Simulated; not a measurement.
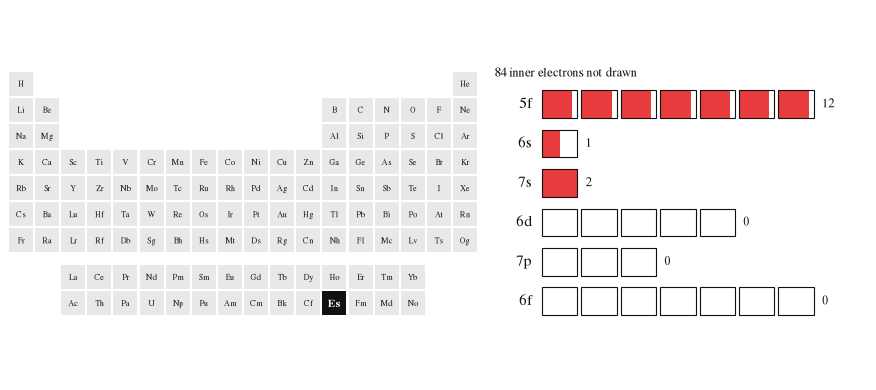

**Figure 1.** Left, the place of einsteinium in the periodic table; right, the outer shells as the input fills them: a box for each of the 2l + 1 orbitals, shaded by the share of the shell that is filled, with the electron count at the right.

# Atomic calculation, with input and output: Es

A free Es atom in the configuration [Xe] 4f14 5d10 5f12 6s1 6p6 7s2 (open shells shared over both j by 2j + 1). Computed at this level: Dirac Kohn-Sham, PBE, spin-unpolarised, spherical densities, finite nucleus (the in-house radial solver).

Summary:

```
                       quantity                      value
                        outcome                  converged
                   total energy        −33967.6313 hartree
                 kinetic energy         43407.7532 hartree
        electron–nucleus energy        −89370.0031 hartree
                 Hartree energy         12544.6573 hartree
    exchange–correlation energy        −550.038607 hartree
radius at density 0.001 e/bohr³                  5.05 bohr
                 SCF iterations                         16
                       hardware  1 CPU thread, shared host
```

Input file:
```
Z 99
configuration [Xe] 4f14 5d10 5f12 6s1 6p6 7s2 6d0 7p0 6f0
relativity Dirac
functional pbe,pbe
spin unpolarised
j_filling average
nucleus finite rms 5.8505 fm
c 137.035999084
```

Energies in input and log are in hartree, lengths in bohr (the nuclear radius in fm).

Launched within a batch (the task file carries these settings):
```bash
python <driver script> task.json out
```

Log:
```
1s1/2   1   2.0000       -5092.98397294
2s1/2   1   2.0000        -978.70226034
2p1/2   1   2.0000        -947.58485352
2p3/2   1   4.0000        -743.65828221
3s1/2   1   2.0000        -252.64556335
3p1/2   1   2.0000        -238.09929379
3p3/2   1   4.0000        -190.21516143
3d3/2   1   4.0000        -167.23721033
3d5/2   1   6.0000        -157.96386572
4s1/2   1   2.0000         -66.96144511
4p1/2   1   2.0000         -60.18861243
4p3/2   1   4.0000         -47.25118393
4d3/2   1   4.0000         -36.52518463
4d5/2   1   6.0000         -34.21499310
4f5/2   1   6.0000         -20.08075191
4f7/2   1   8.0000         -19.44336273
5s1/2   1   2.0000         -15.25641814
5p1/2   1   2.0000         -12.47262077
5p3/2   1   4.0000          -9.15955757
5d3/2   1   4.0000          -5.07937997
5d5/2   1   6.0000          -4.58913162
5f5/2   1   5.1429          -0.19089657
5f7/2   1   6.8571          -0.12666282
6s1/2   1   1.0000          -2.11758840
6p1/2   1   2.0000          -1.29825736
6p3/2   1   4.0000          -0.79651136
7s1/2   1   2.0000          -0.14903393
6d3/2   1   0.0000          -0.03684676
6d5/2   1   0.0000          -0.02195070
7p1/2   1   0.0000          -0.04812286
7p3/2   1   0.0000          -0.02708727
6f5/2   1   0.0000           0.00026607
6f7/2   1   0.0000           0.00026607
Etot -33967.63127239466
Ekin 43407.753188004266
Encl -89370.00311534703
Eh 12544.657261877
Exc -550.0386069288963
err 8.156125917961057e-09
it 16
```

Orbitals:

| orbital | occupation | energy (eV) | ⟨r⟩ (bohr) | outer maximum (bohr) |
| --- | --- | --- | --- | --- |
| 1s | 2 | −138587.2 | 0.01220 | 0.00707 |
| 2s | 2 | −26631.8 | 0.05032 | 0.0433 |
| 2p1/2 | 2 | −25785.1 | 0.04025 | 0.0301 |
| 2p3/2 | 4 | −20236.0 | 0.05148 | 0.0400 |
| 3s | 2 | −6874.8 | 0.1315 | 0.123 |
| 3p1/2 | 2 | −6479.0 | 0.1229 | 0.113 |
| 3p3/2 | 4 | −5176.0 | 0.1430 | 0.132 |
| 3d3/2 | 4 | −4550.8 | 0.1227 | 0.101 |
| 3d5/2 | 6 | −4298.4 | 0.1285 | 0.106 |
| 4s | 2 | −1822.1 | 0.2839 | 0.272 |
| 4p1/2 | 2 | −1637.8 | 0.2809 | 0.267 |
| 4p3/2 | 4 | −1285.8 | 0.3193 | 0.304 |
| 4d3/2 | 4 | −993.901 | 0.3132 | 0.291 |
| 4d5/2 | 6 | −931.037 | 0.3243 | 0.301 |
| 4f5/2 | 6 | −546.425 | 0.3076 | 0.252 |
| 4f7/2 | 8 | −529.081 | 0.3129 | 0.256 |
| 5s | 2 | −415.148 | 0.5789 | 0.555 |
| 5p1/2 | 2 | −339.397 | 0.5967 | 0.566 |
| 5p3/2 | 4 | −249.244 | 0.6780 | 0.640 |
| 5d3/2 | 4 | −138.217 | 0.7437 | 0.679 |
| 5d5/2 | 6 | −124.877 | 0.7718 | 0.702 |
| 6s | 1 | −57.623 | 1.283 | 1.17 |
| 6p1/2 | 2 | −35.327 | 1.434 | 1.27 |
| 6p3/2 | 4 | −21.674 | 1.720 | 1.49 |
| 5f5/2 | 5.143 | −5.195 | 1.150 | 0.843 |
| 7s | 2 | −4.055 | 3.880 | 3.23 |
| 5f7/2 | 6.857 | −3.447 | 1.205 | 0.861 |
| 7p1/2 | 0 | −1.309 | 5.438 | 4.32 |
| 6d3/2 | 0 | −1.003 | 3.629 | 2.26 |
| 6d5/2 | 0 | −0.597 | 4.213 | 2.51 |

Slater integrals of the outer shells (hartree):

| integral | value |
| --- | --- |
| F0(5f7/2,5f7/2) | 0.7691 |
| F2(5f7/2,5f7/2) | 0.3719 |
| F4(5f7/2,5f7/2) | 0.2402 |
| F6(5f7/2,5f7/2) | 0.1755 |
| F0(5f7/2,7s1/2) | 0.2978 |
| G3(5f7/2,7s1/2) | 0.0165 |
| F0(5f7/2,5f5/2) | 0.7848 |
| F2(5f7/2,5f5/2) | 0.3806 |
| F4(5f7/2,5f5/2) | 0.2462 |
| F6(5f7/2,5f5/2) | 0.1800 |
| G0(5f7/2,5f5/2) | 0.7822 |
| G2(5f7/2,5f5/2) | 0.3800 |
| G4(5f7/2,5f5/2) | 0.2458 |
| G6(5f7/2,5f5/2) | 0.1798 |
| F0(5f7/2,6p3/2) | 0.5955 |
| F2(5f7/2,6p3/2) | 0.2530 |
| G2(5f7/2,6p3/2) | 0.1650 |
| G4(5f7/2,6p3/2) | 0.1204 |
| F0(5f7/2,7p1/2) | 0.2188 |
| F2(5f7/2,7p1/2) | 0.0297 |

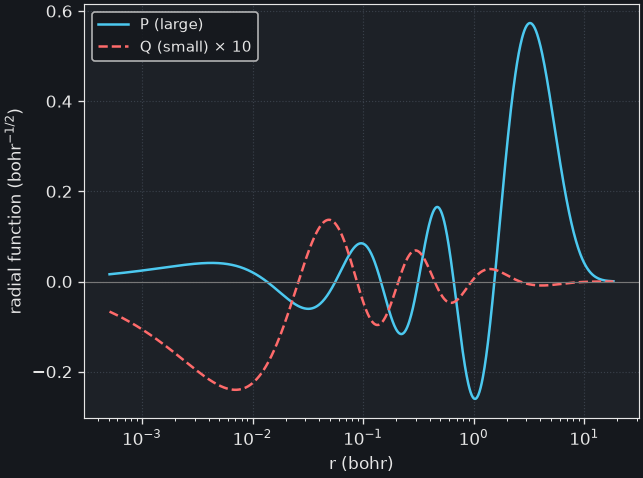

**Figure 2.** The large and small radial components of one occupied spinor. It is 7s1/2. The spinor has κ = −1: the large component has l = 0 and 6 radial nodes (r = 0.0134, 0.0562, 0.145, 0.315, 0.660 and 1.54 bohr), the small one has l = 1. The small component carries 0.0037 % of the norm; ⟨r⟩ = 3.88 bohr and the eigenvalue is −4.06 eV. The nodes of P give n − l − 1 and its extent picks the shell; Q has as many nodes as P for κ < 0 and one more for κ > 0.

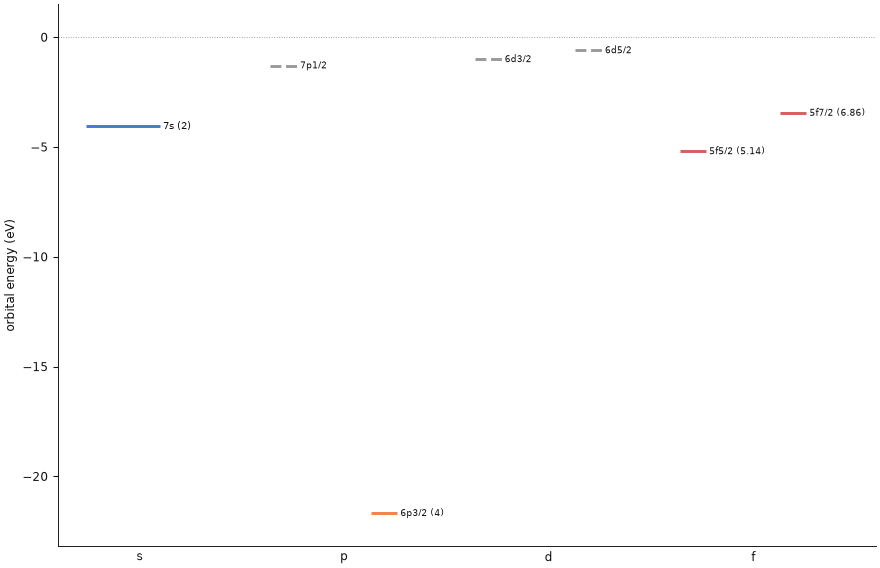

**Figure 3.** The outer levels are drawn by angular momentum (occupations in brackets, the lower j at the left of each column, empty levels dashed). The highest occupied level is 5f7/2 at −3.45 eV. The highest 3 occupied levels, from the top down, are 5f7/2 (−3.45 eV), 7s (−4.06 eV), 5f5/2 (−5.19 eV). The lowest empty level drawn is 7p1/2 at −1.31 eV. Spin-orbit splittings: 6d 0.405 eV, 5f 1.75 eV. The open 6s shell lies under a filled one.

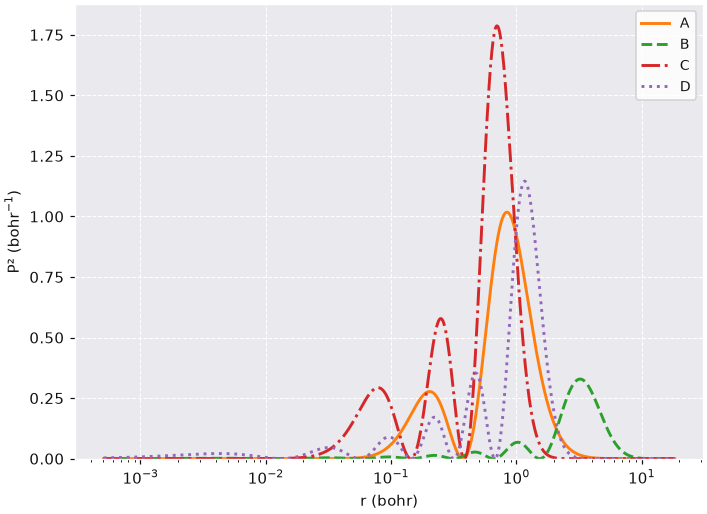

**Figure 4.** The radial probability densities P² (large components) of 5f5/2, 5d5/2, 6s and 7s. A is 5f5/2; B is 7s; C is 5d5/2; D is 6s. 5d5/2: outer maximum at 0.702 bohr, ⟨r⟩ = 0.772 bohr, 2 nodes, eigenvalue −124.9 eV; 5f5/2: outer maximum at 0.843 bohr, ⟨r⟩ = 1.15 bohr, 1 node, eigenvalue −5.19 eV; 6s: outer maximum at 1.17 bohr, ⟨r⟩ = 1.28 bohr, 5 nodes, eigenvalue −57.6 eV; 7s: outer maximum at 3.23 bohr, ⟨r⟩ = 3.88 bohr, 6 nodes, eigenvalue −4.06 eV.

Timing: the run behind this took 0.22 s on one thread (processor not recorded).
